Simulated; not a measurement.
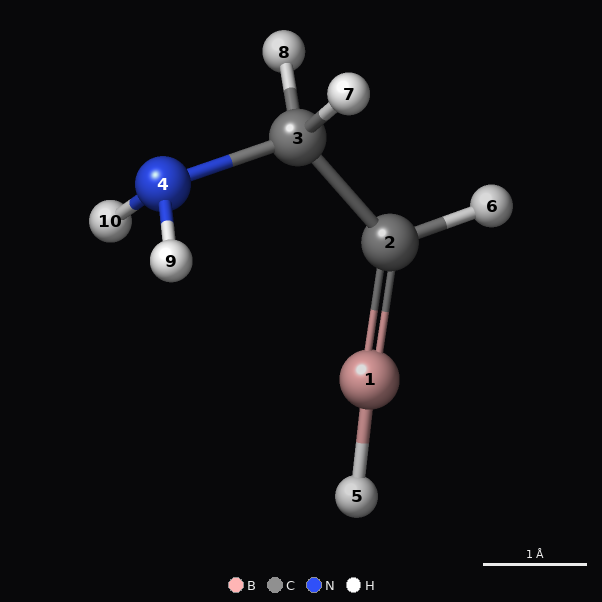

Orthographic view with a scale bar. Computed geometry: PBE0-D4/def2-TZVP optimisation. No frequency run is at hand to confirm it as a minimum.

Reconstruct the coordinates (Å) as seen: x to the right, y up, z towards the viewer, origin at the mean of the atomic positions.

```xyz
10
C2H6BN
B    0.70  -1.48  -0.67
C    0.90  -0.15  -0.40
C   -0.01   0.88   0.23
N   -1.32   0.42   0.64
H    0.57  -2.63  -0.92
H    1.89   0.21  -0.71
H    0.49   1.30   1.11
H   -0.14   1.72  -0.46
H   -1.24  -0.33   1.32
H   -1.83   0.06  -0.15
```

Run time: the PBE0-D4/def2-TZVP relaxation behind this (10 atoms in its input) took 31 s of wall time on 2 threads of Arm Neoverse V1. The host was shared, so the time is rough. The program was a development build.
